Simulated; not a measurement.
Single-point calculation of Ca2C

Ca2C (Fm-3m, 3 atoms in the cell), computed with DFT, PBEsol, plane waves, PAW, no spin polarisation.

The structure was built on a prototype by a generator. Some settings of this run were made unusual or wrong on purpose. The geometry comes from this level: r2SCAN. Figures and captions count atoms from 1; the log counts them from 0 in places.

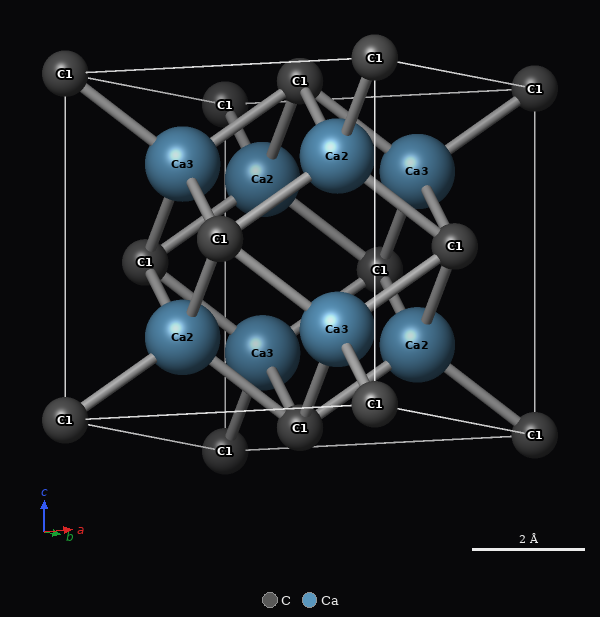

Fig. 1: The input geometry (ball-and-stick view of the cell 4 times as large as that of the calculation, set on its symmetry axes, seen at an oblique angle; atoms are numbered from 1 in the order of the input). An atom can appear more than once, as a periodic image. Near neighbours in the periodic cell (some may lie outside the picture): C has 8 Ca at 2.71 Å; Ca has 4 C at 2.71 Å.

### Input
```yaml
crystal:
  lattice:
    - [0.0, 3.1285803947, 3.1285803947]
    - [3.1285803947, 0.0, 3.1285803947]
    - [3.1285803947, 3.1285803947, 0.0]
  atoms:
    - { symbol: C, position: [0.0, 0.0, 0.0] }
    - { symbol: Ca, position: [0.25, 0.25, 0.25] }
    - { symbol: Ca, position: [0.75, 0.75, 0.75] }
kpoints:
  mp_grid: { grid: [1, 1, 1] }
hamiltonian:
  xc: pbesol
scf:
  occupations: { method: fixed }
output:
  optics:
    e_range: [0.5, 30]
    de: 0.05
    sigma: 0.05
    scissors: 2.5
    scheme: gaussian
    bands: { spectra_wanted_up_to: 30 }
```

Command:
```bash
dft run input.yaml --threads 4 --pin off --max-ram 3686MiB --backend cpu --events-out ev --progress --plain --runs-dir out
```

### The program's output
```
Engine: dft, aarch64-unknown-linux-gnu
Pseudopotentials: kind: paw
Pseudopotential: C, paw, valence charge 4, recommended cutoff 420 eV (normal), C.paw
Pseudopotential: Ca, paw, valence charge 10, recommended cutoff 420 eV (normal), Ca.paw
Functional definition: PBEsol
  exchange = pbesol_x
  correlation = pbesol_c
Crystal: 3 atoms, lattice volume = 61.245 Å³
Basis set: ecut = 420 eV, 1243 PW (Γ)
Bands: 16, of which v1, the nominal top of the filled ones, is band 12 counted from 1 (11 counted from 0)
Symmetry: 48 space group operations
Space group: Fm-3m (ITA 225), of the structure as read, at distance tolerance 3.9e-5 Å
k-points: 1
Non-local potential: C, projectors of the file, l = 0: 2, l = 1: 2, l = 2: 1
Non-local potential: Ca, projectors of the file, l = 0: 3, l = 1: 2, l = 2: 2
PAW form: soft (Blöchl's): semilocal exchange-correlation on the pseudo side does not see the compensation charge
PAW frozen core: C, regenerated for the run's functional, and the local potential with it (the file was generated under x = pbe(κ = 0.804, μ = 0.2195149727645171), c = pbe(β = 0.06672455060314922))
PAW frozen core: Ca, regenerated for the run's functional, and the local potential with it (the file was generated under x = pbe(κ = 0.804, μ = 0.2195149727645171), c = pbe(β = 0.06672455060314922))
PAW one-centre angular grid: C, 110 points (default); XC on 64 Gauss nodes
PAW one-centre angular grid: Ca, 110 points (default); XC on 64 Gauss nodes
Initial density: superposition of atomic densities (neutral atoms: chi_scale 0, normalization atom), corrected by the library's trained network
Initial wavefunctions: pseudopotential atomic-orbital guess
Functional: x = pbesol(κ = 0.804, μ = 0.12345679012345678), c = pbesol(β = 0.046)
SCF iter   1: F=—  HF=-3834.939609 eV  |F-HF|=—  |Δ(HF+E_count)|=         —  Δρ=2.56e-2  dr2=4.67e-1  ethr=1.77e-3  ⟨swp⟩=4.0  Hψ=73  notcnv=0  defer=1
preconditioner: auto → none  [insulator: Δε(μ)=1.871 eV  Ē_g=16.382 eV  n_scr=14 (ndim 8)  ℏωp=21.2 eV  f_vac=0.000  ε∞_Penn≈2.7]
SCF iter   2: F=—  HF=-3834.984262 eV  |F-HF|=—  |Δ(HF+E_count)|=   4.47e-2  Δρ=2.16e-2  dr2=5.01e-1  ethr=1.77e-3  ⟨swp⟩=2.0  Hψ=31  notcnv=0  defer=1
SCF iter   3: F=—  HF=-3834.906340 eV  |F-HF|=—  |Δ(HF+E_count)|=   7.79e-2  Δρ=9.36e-3  dr2=5.24e-2  ethr=1.77e-3  ⟨swp⟩=2.0  Hψ=21  notcnv=0  defer=1
SCF iter   4: F=—  HF=-3834.920302 eV  |F-HF|=—  |Δ(HF+E_count)|=   1.40e-2  Δρ=1.58e-3  dr2=1.32e-3  ethr=2.18e-4  ⟨swp⟩=3.0  Hψ=22  notcnv=0  defer=1
SCF iter   5: F=—  HF=-3834.922604 eV  |F-HF|=—  |Δ(HF+E_count)|=   2.30e-3  Δρ=3.57e-4  dr2=4.99e-5  ethr=5.51e-6  ⟨swp⟩=4.0  Hψ=32  notcnv=0  defer=1
SCF iter   6: F=—  HF=-3834.922770 eV  |F-HF|=—  |Δ(HF+E_count)|=   1.66e-4  Δρ=4.42e-5  dr2=2.15e-6  ethr=2.08e-7  ⟨swp⟩=3.0  Hψ=30  notcnv=0  defer=1
SCF iter   7: F=—  HF=-3834.922758 eV  |F-HF|=—  |Δ(HF+E_count)|=   1.15e-5  Δρ=1.72e-5  dr2=3.34e-7  ethr=8.94e-9  ⟨swp⟩=2.0  Hψ=26  notcnv=0
SCF iter   8: F=—  HF=-3834.922758 eV  |F-HF|=—  |Δ(HF+E_count)|=   5.73e-8  Δρ=7.62e-7  dr2=4.75e-10  ethr=1.39e-9  ⟨swp⟩=2.0  Hψ=19  notcnv=0
SCF iter   9: F=-3834.922758 eV  HF=-3834.922758 eV  |F-HF|=2.73e-12  |Δ(HF+E_count)|=  2.70e-10  Δρ=1.20e-7  dr2=8.23e-12  ethr=1.00e-12  ⟨swp⟩=8.0  Hψ=120  notcnv=0
SCF 1 converged in 9 iterations: F = -3834.922758 eV  dr2 = 8.23e-12
  greatest PAW one-centre occupation: 0.995 electrons in one spin orbital (limit 2), on the Ca atom at site 1 (counted from 0), in its partial waves of l = 0
NSCF: frozen V_eff on 1 k-points
Optics k sum: 0 of 1 k-points
Optics k sum: 1 of 1 k-points
Optics k sum: 0 of 1 k-points
Optics k sum: 1 of 1 k-points
Optics k sum: 0 of 1 k-points
Optics k sum: 1 of 1 k-points
WARN: output.optics: on 228 of the rows wanted, those up to 30.000 eV, the energy-loss function is not bounded in the bands left out, and is left empty along some axis. In full: what the bands over the 59 summed would add to eps1, eps2 and the energy-loss function is held between a lower and an upper bound (11 Lanczos steps). eps1, eps2 and their loss function (loss_summed_bands) are given on every row as the summed bands alone make them. Along an axis, on a row where the two bounds hold the loss function to about 1 % of the greater of itself and 0.5 % of |1/eps|, its cell (loss_completed) is given, with the completed eps1 and eps2 that it is formed of (a cell that is left empty reads nan in the table and null in the record). The two bounds hold it so along every axis on 363 of the 591 rows up to 30.000 eV; on the other 228, the lowest at 11.400 eV, those cells are left empty along some axis; the steps ended with no row wanted left that a further step could bound, as where the summed bands' own error is too great, or, of a sum inside the cells of its k-points, where these part, or are assumed to part, too far in what the bands left out add (a denser output.optics.nscf_kmesh narrows that). The run works to bound the rows up to 30.000 eV and no higher ones: a peak of the loss function over that energy may be left empty with no warning. To have the run work for it, set output.optics.bands.spectra_wanted_up_to to a higher energy. perfect_screening_sum, loss_f_sum_n_eff and, beside carriers, perfect_screening_limit are those of loss_summed_bands: over the bounded function the two sums would run over rows that are not all bounded, and lack what the bands left out lay past the top of the energy grid. Bounded is said of the bands left out alone, which are those that the basis at basis.ecutwfc holds: it says nothing of that cutoff, of the k-point mesh, of what the sum inside its cells errs by (eps2_relative_error), of the factors of all_electron_strengths, nor of how far the SCF is converged. The bands left out are taken at the k-points, and what their mean over the points' cells stands off that by is in neither bound: what is assumed of it, which the test of a row counts in, is 0.50 % of |eps| at the most among the values given; a lone k-point or star has no spread of its own, and two or three are taken to part by no less than one; an output.optics.nscf_kmesh whose points fall into four stars or more gives its own (unshifted, two points a side of a simple cubic cell, which gave two of 64 atoms their empty rows back, and three of a face- or body-centred one)
SCF converged after 9 iterations
Free energy (F): -3834.922758 eV
Harris-Foulkes:  -3834.922758 eV  (|F-HF|=2.73e-12)
Internal energy: -3834.922758 eV  (E = F + TS)
E sigma→0 (E₀):  -3834.922758 eV
Fermi energy:    6.494672 eV
--- Per-component energies (eV) ---
  E_band       = -248.423465
  E_kinetic    = 642.015751
  E_local      = -1503.088607  (includes V_loc(G=0)·N_el)
  E_nonlocal   = 153.387637
  E_hartree    = 496.953081
  E_xc         = -318.801076
  E_vxc        = -399.401619  (∫ρ·V_xc dr)
  E_paw        = -1767.700506  (= ΣΔE_a)
  E_vpaw       = -135.242802  (= ΣTr[D̂ρ^β])
  E_aug_tail   = -0.000007  (compensation charges beyond the density's cutoff)
  E_ewald      = -1537.947719
  E_core_change = 0.258689  (= ΣΔE_core)
  E_smearing   = -0.000000  (= −TS)
  E_closure    = -0.000000  (closes the sum)
  Σ components = -3834.922758   (vs F -3834.922758, Δ=0.00e0)
--- Band table (eV) ---
  k-point 0: bands = ["-32.0925", "-31.8730", "-13.3691", "-13.3691", "-13.3691", "-12.9263", "-12.9263", "-12.9263", "-0.8441", "6.4947", "6.4947", "6.4947", "8.5481", "9.7697", "9.7697", "13.4486"]
```

### What the run reported

```json
{"quantity": "outcome", "value": "converged"}
{"quantity": "space group (tolerance 0.01 Å)", "value": "Fm-3m (225)"}
{"quantity": "electrons treated", "value": "24"}
{"quantity": "free energy", "value": "−3834.9228 eV"}
{"quantity": "Fermi energy", "value": "6.495 eV"}
{"quantity": "gap on the k-point mesh", "value": "2.05 eV"}
{"quantity": "hardware", "value": "4 threads of Arm Neoverse V2, 24 GiB of memory available, shared host"}
{"quantity": "wall time", "value": "3.2 s (CPU time 9 s)"}
{"quantity": "peak memory", "value": "0.56 GiB"}
```

### What went wrong

Some settings of this run were drawn to be unusual or wrong. It converged; results that depend on the unusual settings are not reference values. So coarse a mesh can miss the band edges, so the true gap of this method can be much smaller, or zero.
